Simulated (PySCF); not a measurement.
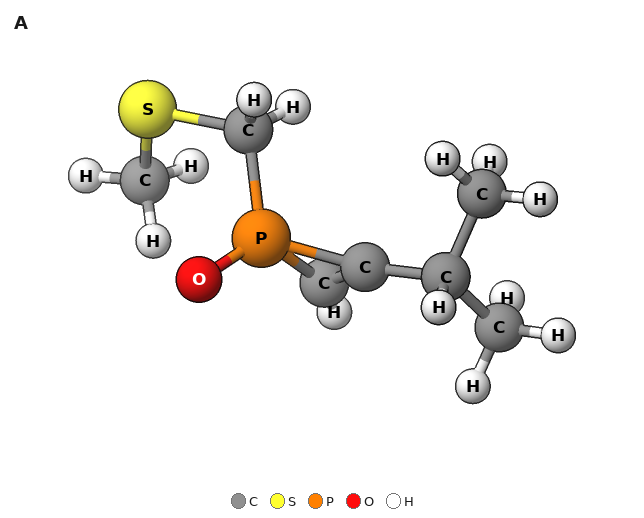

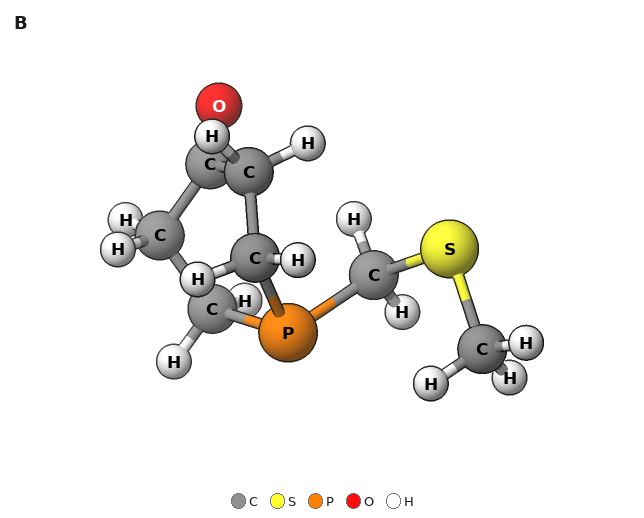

2 stationary structures of one formula. Geometries: GFN2-xTB. Electronic energies: PBE0/pcSseg-1 (PySCF 2.14.0), without zero-point energy. No frequency run is at hand to confirm each as a minimum. Each is one conformer, not always the lowest.

**How are they related?**

They are constitutional isomers of C7H13OPS: A `CSC[P@@]1(=O)C=C1C(C)C`, B `CSCP1CCC(=O)CC1`.

**Rank them by energy, lowest first.**

B is lowest; A lies 35.1 kcal/mol above it.

The geometry is semi-empirical. Around P such bond lengths and angles can be off by a tenth of an ångström or more and by several degrees, and values that hang on the shape move with them.

Timing: of two timed runs behind this (PBE0/pcSseg-1 NMR shielding; inputs of 23 atoms), the shorter took 64 s of wall time and the longer 66 s, on one thread of Arm Neoverse V1. The hosts were shared, so the times are rough.
